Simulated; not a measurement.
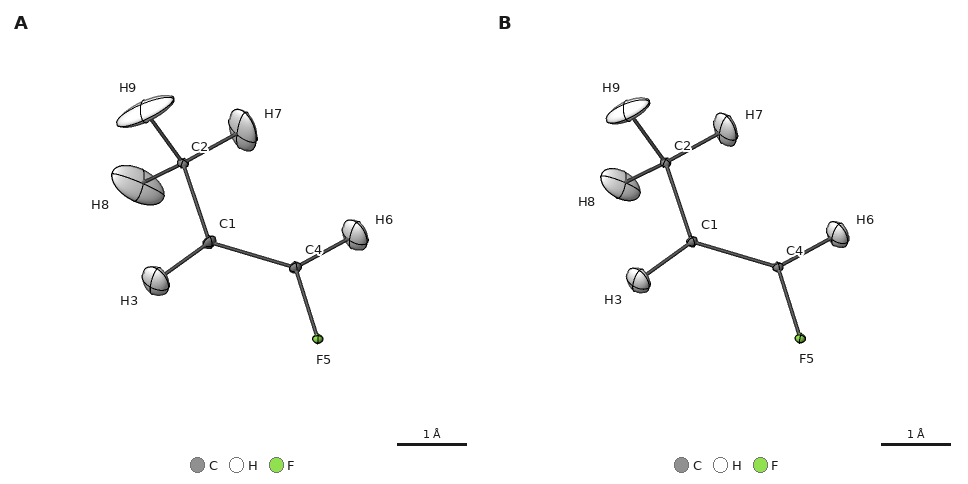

Displacement ellipsoids at the 50 % level, from the internal vibrations of the free molecule (harmonic, no overall translation or rotation; no half-axis is drawn under 0.075 Å). Vibrations computed with RKS PBE0-D4/def2-TZVP. One panel is for 298 K, the other for 600 K.

Which panel is for 600 K?

Answer. A.

How much does the mean-square displacement of H9 grow, and why?

Answer. U_eq goes from 0.0268 to 0.0438 Å², a factor of 1.6. Modes below kT (417 cm⁻¹ at 600 K) grow about in proportion to T, and the lowest lies at 216 cm⁻¹; the mean-square amplitude of a mode is its zero-point value times coth(ħω/2kT), which comes close to 1 only above about 3kT.

Time and hardware: the PBE0-D4/def2-TZVP vibrational analysis behind this (9 atoms in its input) took 37 s on 4 threads (processor not recorded). The program was a development build.
